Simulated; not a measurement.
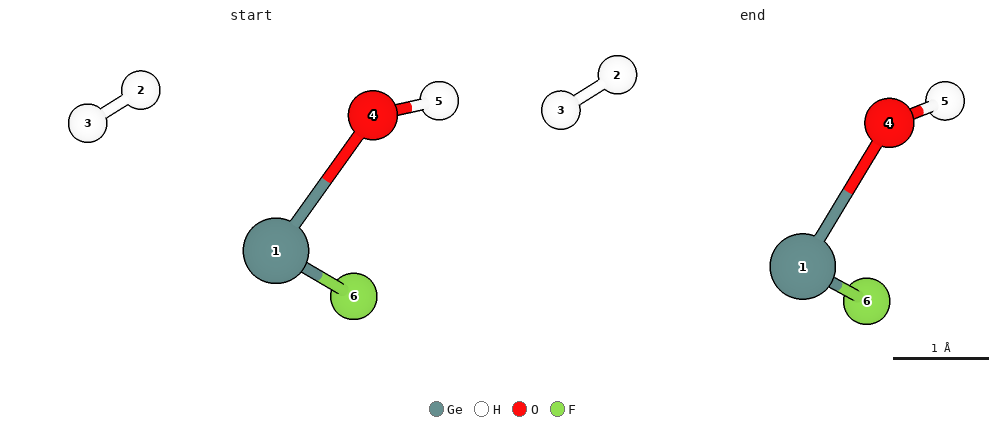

The structure of GeH3OF before (left) and after (right) a relaxation, at one scale.

The picture is a ball-and-stick view, seen at a tilt.

The run was meant to prepare an end point of a later path (reaction) calculation, from a guessed geometry; whether the relaxed structure still is that end point isn't judged here.

Computed with RKS B3LYP/def2-SVP. (no spin polarisation; force threshold 0.03 eV/Å; at most 50 steps)

Q: Summarise the run.

A: After 4 geometry steps the energy has fallen by 7.96 kJ/mol. Largest force component: 1.5 eV/Å at the start, 0.024 eV/Å at the end. The atom that moves furthest after the best rigid fit is H3 (0.37 Å). By element the largest moves are H 0.37 Å, Ge 0.35 Å, O 0.19 Å, F 0.14 Å. Near-neighbour distances that change, for instance: H2–H3 0.718 → 0.761 Å, Ge1–F6 1.780 → 1.775 Å. Cost: 11 s on 1 thread of Arm Neoverse V2 (shared host), peak memory 0.16 GiB.

Limits of the set-up: the start holds two separate molecules, 2.8 Å apart at their closest, whose relative position is a soft coordinate and is computed without a dispersion correction.
